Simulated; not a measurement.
# Sc3RhAu: from a guess to a relaxed structure, part 2 of 2

The task: take a trial cell of Sc3RhAu to zero force and stress.

DFT PBE, scalar-relativistic, plane waves, PAW.

## Step 4: Spin check on a coarse mesh

input.yaml reads:

```yaml
crystal:
  lattice:
    - [4.9448198151, 0.0, 0.0]
    - [0.0, 4.9448198151, 0.0]
    - [0.0, 0.0, 4.9448198151]
  atoms:
    - { symbol: Sc, position: [0.5, 0.0, 0.0], spin: 1.0 }
    - { symbol: Sc, position: [0.0, 0.5, 0.0], spin: 1.0 }
    - { symbol: Sc, position: [0.0, 0.0, 0.5], spin: 1.0 }
    - { symbol: Rh, position: [0.0, 0.0, 0.0], spin: 1.0 }
    - { symbol: Au, position: [0.5, 0.5, 0.5] }
basis:
  ecutwfc: 420
kpoints:
  mp_grid: { grid: [4, 4, 4] }
hamiltonian:
  xc: pbe
scf:
  occupations: { method: gaussian, width: 0.1 }
  lower_state_search: "off"
output:
  forces: true
  stress: true
  eigenvalues: true
  populations: true
magnetization:
  spin_polarized: true
```

Started as:

```
$ dft run input.yaml --threads 1 --pin off --max-ram 2048MiB --backend cpu --events-out ev --progress --plain --runs-dir out
```

Standard output, shortened:

```text
[...]
SCF converged after 16 iterations
Magnetization: 0.0001 μB (34.5000 up, 34.5000 down)
Absolute magnetization: 0.0001 μB (∫|ρ↑−ρ↓|, with the PAW one-centre terms)
Spin contamination: 0.0000 ħ² per cell (⟨S²⟩ above its minimum at these occupations)
Per-site moments (μB) at R_I (Å): [(9.32064555880258e-6, 1.019869086864375), (9.320645559420023e-6, 1.019869086864375), (9.320645558812052e-6, 1.019869086864375), (-5.713910930957302e-6, 1.019869086864375), (-5.657903684712547e-7, 1.4423126944886633)]
Free energy (F): -25961.114758 eV
[...]
E sigma→0 (E₀):  -25961.102351 eV
Entropy (-TS):   -0.024813 eV (-4.963 meV/atom)
Fermi energy:    10.957899 eV
[...]
--- Forces (eV/Å), atoms counted from 1 ---
  atom   1  Sc    -0.00000000    -0.00000000     0.00000000
  atom   2  Sc     0.00000000    -0.00000000    -0.00000000
  atom   3  Sc     0.00000000     0.00000000    -0.00000000
  atom   4  Rh    -0.00000000     0.00000000     0.00000000
  atom   5  Au     0.00000000    -0.00000000     0.00000000
[...]
--- Stress (GPa, compression-positive) ---
        0.096615       0.000000       0.000000
        0.000000       0.096615       0.000000
        0.000000       0.000000       0.096615
  P = ⅓ Tr σ = 0.0966 GPa (0.966 kbar)
--- Band table (eV; the first three rows and the last of 20) ---
[...]
--- Löwdin populations: 5 sites ---
  site symbol       q [e]    m [muB]
     0     Sc     10.7149     0.0000
     1     Sc     10.7149     0.0000
     2     Sc     10.7149     0.0000
     3     Rh     17.3954    -0.0000
     4     Au     19.0247    -0.0000
  spilling = 0.006306 (of n_electrons = 69.000000)
```

It took 11 s on 1 thread of Arm Neoverse V2, shared host; peak memory 0.44 GiB.

By site:

```
atom  Löwdin electrons
 Sc1             10.71
 Sc2             10.71
 Sc3             10.71
 Rh4             17.40
 Au5             19.02
```

The Löwdin counts miss 0.44 of the 69 electrons, which the atomic orbitals do not span, so they are no charges.

The same cell is solved with trial moments on Rh and Sc. The largest site moment that stays is 0.00 μB and the cell's total 0.00 μB. The workflow keeps spin only above 0.25 μB on a site, so the next run goes without spin.

## Step 5: Full relaxation

The end of the coarse run is made exact in the group found at a tolerance of 0.06 Å and reduced to its primitive cell.

input.yaml reads:

```yaml
crystal:
  lattice:
    - [4.9448198151, 0.0, 0.0]
    - [0.0, 4.9448198151, 0.0]
    - [0.0, 0.0, 4.9448198151]
  atoms:
    - { symbol: Sc, position: [0.5, 0.0, 0.0] }
    - { symbol: Sc, position: [0.0, 0.5, 0.0] }
    - { symbol: Sc, position: [0.0, 0.0, 0.5] }
    - { symbol: Rh, position: [0.0, 0.0, 0.0] }
    - { symbol: Au, position: [0.5, 0.5, 0.5] }
basis:
  ecutwfc: 420
kpoints:
  mp_grid: { grid: [8, 8, 8] }
hamiltonian:
  xc: pbe
scf:
  occupations: { method: gaussian, width: 0.1 }
output:
  forces: true
  stress: true
  eigenvalues: true
  write_density: true
  write_potential: true
  elf: true
  volumetric_format: npy
relax:
  adjacent_minimum: "off"
  f_tol: 0.01
  max_steps: 80
  cell: { stress_tol: 0.05 }
```

Started as:

```
$ dft run input.yaml --threads 1 --pin off --max-ram 2048MiB --backend cpu --events-out ev --progress --plain --runs-dir out
```

Standard output, shortened:

```text
Warning: RAYON_NUM_THREADS=1 ignored (pool sized by the plan → 1); use --threads N
[...]
[... 5 set-up lines as earlier in the session ...]
[...]
Crystal: 5 atoms, lattice volume = 120.907 Å³
Basis set: ecut = 420 eV, 2373 PW (Γ), exchange–correlation on 72×72×72 points (8 copies of the dense FFT grid, shifted against one another)
Bands: 42, of which v1, the nominal top of the filled ones, is band 35 counted from 1 (34 counted from 0)
[... 1 set-up line as earlier in the session ...]
Space group: Pm-3m (ITA 221), of the structure as read, at distance tolerance 4.9e-5 Å
k-points: 35 of 512
[...]
       -0.000000      -0.008585       0.000000
       -0.000000       0.000000      -0.008585
  P = ⅓ Tr σ = -0.0086 GPa (-0.086 kbar)
--- Band table (eV; the first three rows and the last of 35) ---
[...]
--- Relaxed structure (2 steps of the walk, 2 accepted, 1 SCFs on fresh bases) ---
  F+E_penalty+E_count = -25961.06138219 eV   max|allowed force component| = 2.785e-29 eV/Å   (the final SCF, on the basis selected at the relaxed cell)
  cell:  # Å, volume = 121.0530 Å³
    - [4.946809420551258, 1.6049416203226962e-35, 3.2098832406453924e-35]
    - [1.6049416203226962e-35, 4.946809420551258, 1.2037062152420224e-35]
    - [3.2098832406453924e-35, 8.024708101613481e-36, 4.946809420551258]
  atoms:
    - { symbol: Sc, position: [0.5, 6.978261317341884e-36, -5.27426727473514e-37] }
    - { symbol: Sc, position: [-9.534252381251993e-36, 0.5, -2.9617039311974275e-36] }
    - { symbol: Sc, position: [-1.359138105412518e-35, -1.541708895691811e-36, 0.5] }
    - { symbol: Rh, position: [3.793415309136431e-35, -6.410263303139637e-36, 6.89711874388442e-37] }
    - { symbol: Au, position: [0.5, 0.5, 0.5] }
```

Wall time 30 s (1 thread of Arm Neoverse V2, shared host); peak memory 0.48 GiB.

The steps of the relaxation:

| step | E - E(step 1) (eV/cell) | largest force component (eV/Å) | pressure (GPa) | volume (Å³) |
| --- | --- | --- | --- | --- |
| 1 | 0.0000 | 0.0000 | 0.07 | 120.91 |
| 2 | 0.0000 | 0.0000 | -0.01 | 121.05 |
| 3 | 0.0000 | 0.0000 | -0.01 | 121.05 |

Step 1 is the start. Step 3 repeats the geometry before it on a plane-wave basis chosen anew for that cell, so its energy need not be comparable with the rows above.

|  | before | after | change |
| --- | --- | --- | --- |
| a (Å) | 4.945 | 4.947 | 0.0 % |
| b (Å) | 4.945 | 4.947 | 0.0 % |
| c (Å) | 4.945 | 4.947 | 0.0 % |
| volume (Å³/atom) | 24.18 | 24.21 | +0.1 % |
| shortest distance (Å) | 2.472 | 2.473 | 0.0 % |
| space group (0.01 Å) | Pm-3m | Pm-3m | same |

The run keeps the 48 symmetry operations of the start, so it could not have lowered the symmetry.

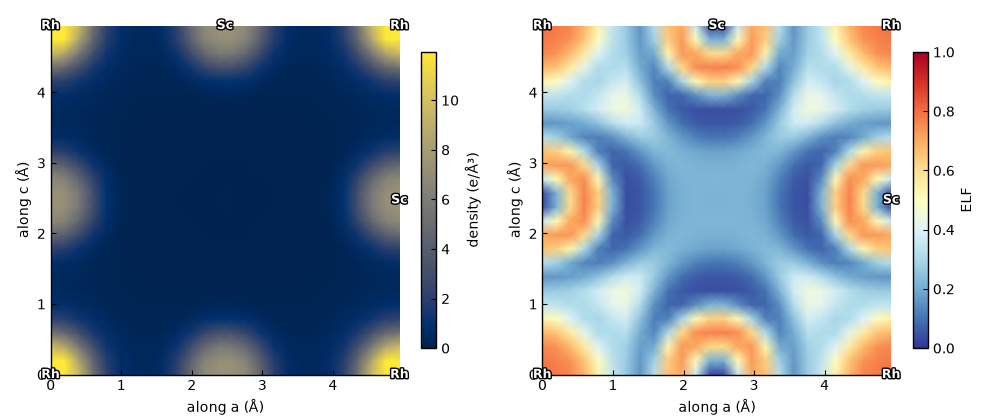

Density (left) and ELF (right) in a lattice plane of the grid's cell (edges 4.95 and 4.95 Å, at 0.000 of the third edge), which holds Sc and Rh. Only atoms in the plane are labelled; the density scale stops at 11.95 e/Å³. Both are smooth fields of the valence electrons: close to the nuclei they are not physical.

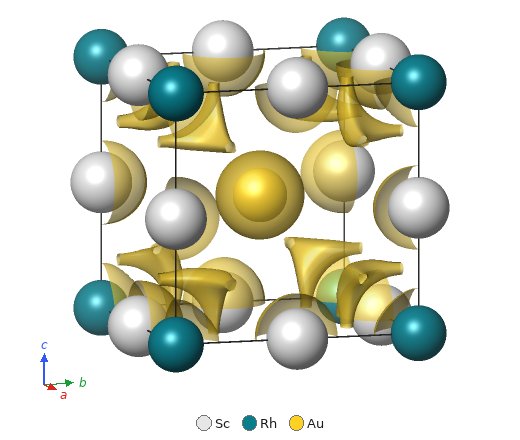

Surface of ELF = 0.44, drawn in one cell.

The highest ELF values outside the cores: 0.50 between the atoms, 1.7 Å from Rh.

## Step 6: Outcome

What follows sums up all 2 parts. Changes of volume or cell count from the first structure of part 1.

```
                              quantity                                                                      value
symmetry at the end (tolerance 0.05 Å)                                                space group Pm-3m (No. 221)
                     conventional cell  a = 4.947 Å, b = 4.947 Å, c = 4.947 Å, α = 90.00°, β = 90.00°, γ = 90.00°
                                volume                                                              24.21 Å³/atom
              energy over the elements                                                              -0.28 eV/atom
                       gap on the mesh                                                               none (metal)
```

**Reading.** The space group Pm-3m (No. 221) is kept, and the volume per atom grows by 21.0 % from the first guess. A negative formation energy is needed for stability but isn't enough; other structures and compounds were not set against it here. No finished test with a distortion of lower symmetry is shown, so the end may be a saddle point. Spin-orbit coupling is left out for Au. Other magnetic orders were not searched.
